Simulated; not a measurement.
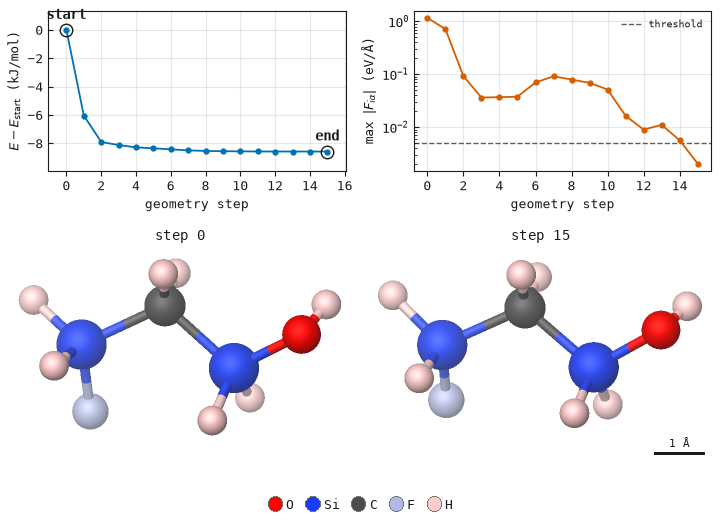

First and last geometry of a relaxation of CH₇FOSi₂, with the history of the run. The picture is a ball-and-stick view, seen at a tilt.

The start comes from PBE-D4/def2-SVP.

Theory: RKS PBE0-D4/def2-TZVP.

Input
```yaml
crystal:
  periodic: [false, false, false]
  atoms:
    - {symbol: O, position_ang: [-1.363864, 2.112221, 1.103581]}
    - {symbol: Si, position_ang: [-0.578133, 1.217061, -0.089413]}
    - {symbol: C, position_ang: [-0.166595, -0.542107, 0.487103]}
    - {symbol: Si, position_ang: [1.186189, -1.359269, -0.521421]}
    - {symbol: F, position_ang: [0.977566, -0.928409, -2.098275]}
    - {symbol: H, position_ang: [-2.282713, 1.847929, 1.281711]}
    - {symbol: H, position_ang: [-1.410782, 1.130759, -1.341675]}
    - {symbol: H, position_ang: [0.694463, 1.964218, -0.349233]}
    - {symbol: H, position_ang: [0.177587, -0.488976, 1.544134]}
    - {symbol: H, position_ang: [-1.084208, -1.168333, 0.467591]}
    - {symbol: H, position_ang: [2.539656, -0.870483, -0.091872]}
    - {symbol: H, position_ang: [1.128933, -2.859610, -0.452830]}
basis:
  gaussian: {orbitals: def2-TZVP}
hamiltonian: {xc: pbe0, dispersion: d4}
relax: {f_tol: 0.005, max_steps: 150}
```

Command:
```bash
dft run in.yaml --threads 4 --pin off --events-out ev --progress --plain --max-ram 10444MiB
```

What do the curves and the structures tell?

It converged. After 15 geometry steps the energy has fallen by 8.57 kJ/mol. Largest force component: 1.2 eV/Å at the start, 0.002 eV/Å at the end. F5 moves most after the best rigid fit: 0.37 Å. By element the largest moves are F 0.37 Å, H 0.31 Å, O 0.11 Å, Si 0.10 Å, C 0.04 Å. Near-neighbour distances that change, for instance: Si4–F5 1.648 → 1.604 Å, O1–Si2 1.686 → 1.650 Å, Si2–C3 1.896 → 1.870 Å, C3–Si4 1.875 → 1.854 Å. Among the angles between lasting bonds that change: Si2–O1–H6 115.2° → 117.9°, Si2–C3–Si4 113.4° → 115.8°. Cost: 56 s on 4 threads of Arm Neoverse V1, on a shared host.
